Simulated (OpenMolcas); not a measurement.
# BPW91/def2-SVP (Cholesky decomposition) run of [NO2]+ (SMILES O=[N+]=O)

Aim: the vertical electron affinity of [NO2]+ at BPW91/def2-SVP (Cholesky decomposition), from 2 runs. 

The results are computed with OpenMolcas 26.06.

## Step 1: The molecule

[NO2]+: 3 atoms, total charge +1, spin state singlet. SMILES: `O=[N+]=O`. The coordinates come from a PBE0-D4/def2-TZVP relaxation.

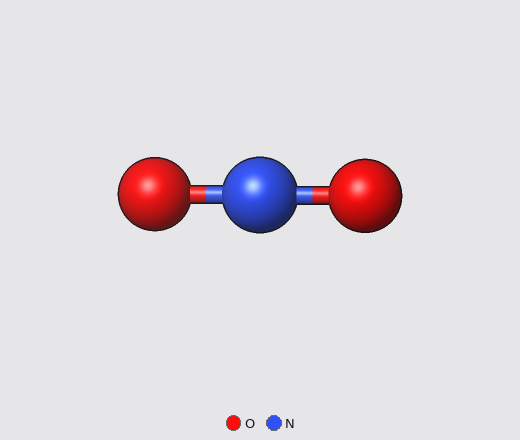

The structure, seen from a chosen angle (oxygen red, nitrogen blue).

## Step 2: A single-point energy at BPW91/def2-SVP (Cholesky decomposition)

File job.inp:

```
* NO2 Kohn-Sham DFT
>>> EXPORT MOLCAS_PRINT=2

&GATEWAY
  BasLib=$CurrDir
  Coord
  3
  bohr
  O     -1.08277527     1.75181391    -0.39604880
  N     -0.00001890    -0.00001890     0.00000000
  O      1.08279417    -1.75179501     0.39604880
  Basis=def2-SVP
  Group=NoSym

&SEWARD
  Medium

&SCF
  Charge=1
  KSDFT=2
  1.0 GGA_X_B88
  1.0 GGA_C_PW91
  PrOrbitals=0
```

The basis set def2-SVP is read from a file made from the Basis Set Exchange's data (not shown).

The run is started by

```bash
$ export MOLCAS_MEM=1860
$ pymolcas job.inp > job.log
```

The log of the run (excerpt; [...] marks lines left out):

```text
--- Start Module: gateway ---
[...]
--- Stop Module: gateway /rc=_RC_ALL_IS_WELL_ ---
--- Start Module: seward ---
[...]
      Basis functions           42
--- Stop Module: seward /rc=_RC_ALL_IS_WELL_ ---
--- Start Module: scf ---
[...]
       Convergence after  15 Iterations
[...]
::    Total KS-DFT energy                            -204.5788305610
[...]
      Total spin, S                                     0.0000000000
[...]
      Total electronic charge=   22.000000
      Total            charge=    1.000000
[...]
      Dipole Moment (debye):
      Origin of the operator (angstrom)=    0.0000    0.0000    0.0000
                   X= -5.2017E-06               Y= -4.9005E-05               Z=  5.9567E-06           Total=  4.9639E-05
      Center of Charge (angstrom)
[...]
--- Stop Module: scf /rc=_RC_ALL_IS_WELL_ ---
[...]
```

It took 3 s on 1 thread of Arm Neoverse V1, shared host; peak memory 0.093 GiB.

## Step 3: Doublet neutral NO2

File job.input:

```
>>> EXPORT MOLCAS_PRINT=2

&GATEWAY
  BasLib
  $CurrDir
  Coord
  3
  bohr
  O     -1.08277527     1.75181391    -0.39604880
  N     -0.00001890    -0.00001890     0.00000000
  O      1.08279417    -1.75179501     0.39604880
  Basis
  def2-SVP
  Group
  NoSym

&SEWARD
  Medium

&SCF
  UHF
  Spin
  2
  KSDFT
  2
  1.0 GGA_X_B88
  1.0 GGA_C_PW91
  PrOrbitals
  0
```

The basis set def2-SVP is read from a file made from the Basis Set Exchange's data (not shown).

The run is started by

```bash
$ export MOLCAS_MEM=1860
$ pymolcas job.input > job.log
```

The log of the run (excerpt; [...] marks lines left out):

```text
--- Start Module: gateway ---
[...]
--- Stop Module: gateway /rc=_RC_ALL_IS_WELL_ ---
--- Start Module: seward ---
[...]
      Basis functions           42
--- Stop Module: seward /rc=_RC_ALL_IS_WELL_ ---
--- Start Module: scf ---
[...]
       Convergence after  12 Iterations
[...]
::    Total KS-DFT energy                            -204.8338174243
[...]
      Total spin, S                                     0.5007181329
[...]
      Total electronic charge=   23.000000
      Total            charge=   -0.000000
[...]
      Dipole Moment (debye):
      Origin of the operator (angstrom)=    0.0000    0.0000    0.0000
                   X=  6.8424E-05               Y= -4.4646E-06               Z=  9.5105E-06           Total=  6.9226E-05
      Quadrupole Moment (debye*angstrom):
[...]
--- Stop Module: scf /rc=_RC_ALL_IS_WELL_ ---
[...]
```

Run time: 3.3 s. Hardware: 1 thread of Arm Neoverse V1, shared host; peak memory 0.093 GiB.

## Step 4: What came out

Level: BPW91/def2-SVP (Cholesky decomposition).

| quantity | value |
| --- | --- |
| singlet [NO2]+: total energy | -204.57883 Eh |
| singlet [NO2]+: HOMO energy | -19.69 eV |
| singlet [NO2]+: LUMO energy | -12.13 eV |
| singlet [NO2]+: HOMO–LUMO gap | 7.55 eV |
| doublet neutral NO2: total energy | -204.83382 Eh |
| doublet neutral NO2: dipole moment | 0.00 D |
| doublet neutral NO2: HOMO energy (highest over α and β) | -1.76 eV |
| doublet neutral NO2: LUMO energy (lowest over α and β) | -1.55 eV |
| doublet neutral NO2: ⟨S²⟩ | 0.751 |
| vertical electron affinity (to the doublet neutral) | 6.939 eV |

**Reading.** At fixed nuclei the extra electron is bound by 6.94 eV (160 kcal/mol). Mulliken charges (doublet neutral NO2) run from -0.09 on O1 to +0.19 on N2; they depend strongly on the basis.
